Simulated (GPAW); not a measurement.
# Where the electrons go in RuSi

RuSi, cubic, space group Pm3̄m (No. 221), with a = 2.942 Å. The map shows the electron density less that of free, spherical, neutral atoms set at the same places, in a plane through a Ru atom and its nearest Si neighbour. It comes from a PBE density from GPAW (a 450 eV cutoff and 8 × 8 × 8 k-points). The cell and the atoms were relaxed with PBE first. Red marks more electrons than in the free atoms, blue fewer; grey discs hide the 0.65 Å about each nucleus in or near the plane. Values under −0.14 e/Å³, found near nuclei, share the last colour.

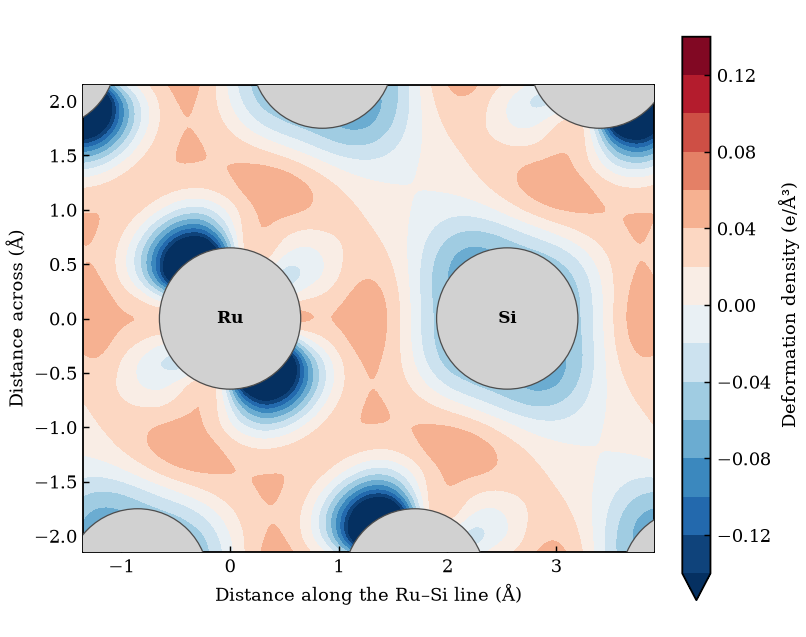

**Does electron density gather or thin out halfway between Ru and Si?** It gathers: the map stands at 0.058 e/Å³ there.

**By how much does the density change from one colour step to the next?** By 0.02 e/Å³.

In the whole cell, more than half an ångström from the nuclei, the deformation density runs from −0.406 to 0.095 e/Å³. Whether RuSi takes this structure at room conditions isn't tested here.

Values given without a source come from calculations.

Run time: 6 s on 4 MPI ranks of Arm Neoverse V1, shared host (GPAW, SCF and density, PBE, SiRu, 2 atoms, k-mesh 8×8×8, cutoff 450 eV).
